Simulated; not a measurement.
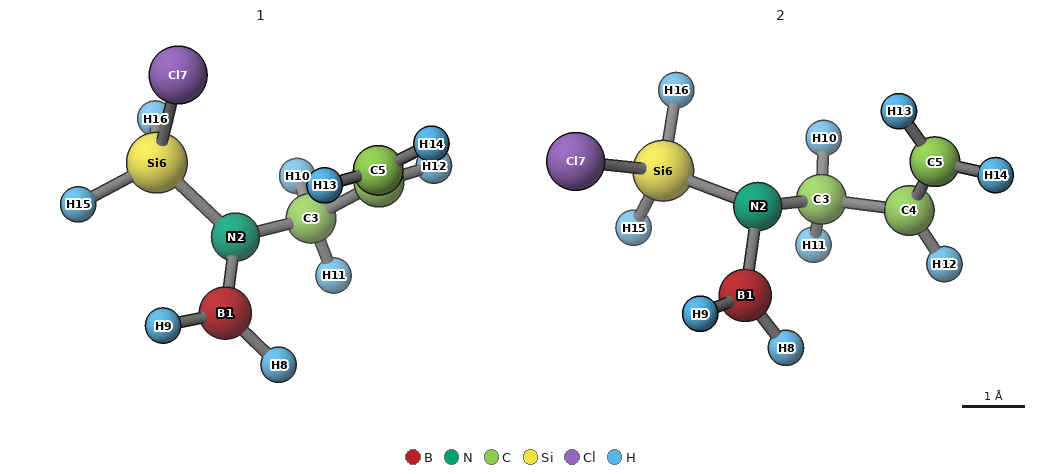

Two geometries of C₃H₉BClNSi (coarse preliminary run), drawn at one scale. One is the start of a relaxation, the other its converged end. Style: ball-and-stick. Shown at a tilt.

Theory: RKS PBE-D4/def2-SVP. (force threshold 0.03 eV/Å; at most 200 steps)

> Which one is relaxed?

Structure 1 is the relaxed one. The start comes from a force field. Over 29 accepted moves (30 points after the start) the energy falls by 121.0 kJ/mol. Largest force component: 2.8 eV/Å at the start, 0.026 eV/Å at the end. The line search rejected the trial step at point 14 of the run, counted from 0. The atom that moves furthest after the best rigid fit is Cl7 (2.46 Å). By element the largest moves are Cl 2.46 Å, H 1.72 Å, N 0.76 Å, C 0.70 Å, B 0.40 Å, Si 0.32 Å. Some distances before and after: B1–N2 1.512 → 1.415 Å, B1–H8 1.165 → 1.218 Å, C3–C4 1.548 → 1.507 Å, Si6–H16 1.460 → 1.500 Å. Bond angles that change, for instance: B1–N2–Si6 106.7° → 119.9°, B1–N2–C3 109.8° → 120.9°, C3–N2–Si6 109.7° → 119.2°. Among other motions, groups turn about C3–C4 by about 65°. The run took 78 s on 4 threads of Arm Neoverse V1, on a shared host.
